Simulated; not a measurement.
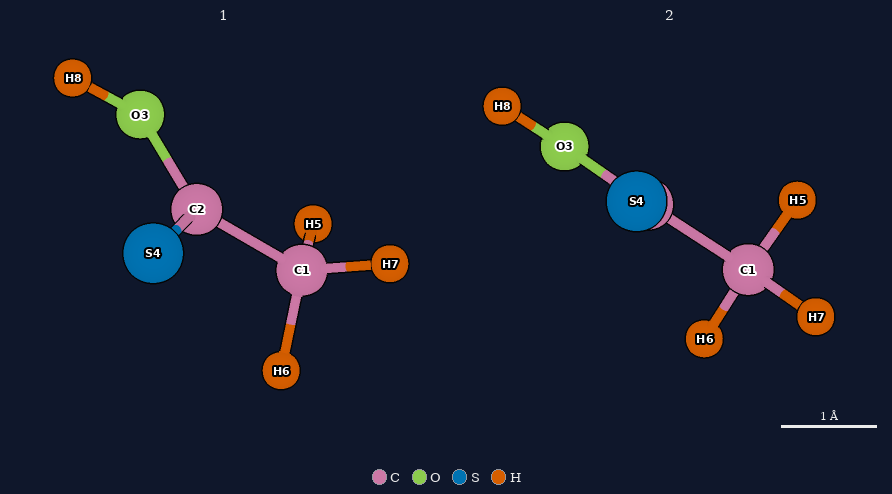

Two geometries of C₂H₄OS, drawn at one scale. One is the start of a relaxation, the other its converged end. The picture is a ball-and-stick view, seen from a free direction.

Theory: RKS PBE0-D4/def2-TZVP. Set-up: force threshold 0.005 eV/Å; at most 200 steps.

Which of the two is the end point?

Structure 2 is the relaxed one. After 23 accepted moves (29 points after the start) the energy has fallen by 0.052 eV. The largest force component goes from 0.49 to 0.0046 eV/Å. The line search rejected the trial steps at points 9, 13, 16, 19, 23, 26 of the run, counted from 0. The largest move after the best rigid fit is that of S4, 0.70 Å. Largest moves by element: S 0.70 Å, H 0.65 Å, O 0.42 Å, C 0.09 Å. Among the contacts that change: C1–H5 1.087 → 1.094 Å. Bond angles that change, for instance: C2–O3–H8 111.0° → 107.1°, C1–C2–O3 114.1° → 111.2°, H5–C1–H6 109.9° → 107.0°. Among other motions, groups turn about C1–C2 by about 60°.

Cost: a run of the PBE0-D4/def2-TZVP relaxation behind this (8 atoms in its input) took 1.7 min of wall time on 2 threads of Arm Neoverse V1. Command: `dft run in.yaml --threads 2 --pin off --events-out ev --progress --plain --max-ram 4352MiB`. The host was shared, and the program was a development build.
